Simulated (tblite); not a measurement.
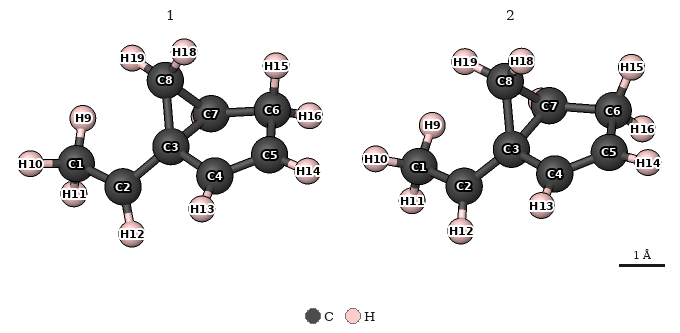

Two geometries of C$_{8}$H$_{11}$ (multiplicity 2), drawn at one scale. One is the start of a relaxation, the other its converged end. A ball-and-stick model, seen at a tilt.

Theory: GFN2-xTB geometry optimisation, gas phase (tblite). 

### Which one is relaxed?

Structure 2 is the relaxed one. The energy falls by 64.2 kJ/mol in 79 geometry steps. An H atom moves most after the best rigid fit: 0.44 Å. Largest moves by element: H 0.44 Å, C 0.19 Å. Among the contacts that change: C–C 1.494 → 1.550 Å, C–C 1.540 → 1.487 Å, C–C 1.490 → 1.533 Å, C–C 1.467 → 1.434 Å. Among the angles between lasting bonds that change: C–C–C 121.1° → 112.2°, C–C–H 111.1° → 118.4°, C–C–C 113.2° → 119.8°.

Time and hardware: the GFN2-xTB geometry optimisation behind this (19 atoms in its input) took 0.4 s on one thread of Arm Neoverse V2, with a peak memory of 0.18 GiB. The host was shared, so the time is rough.
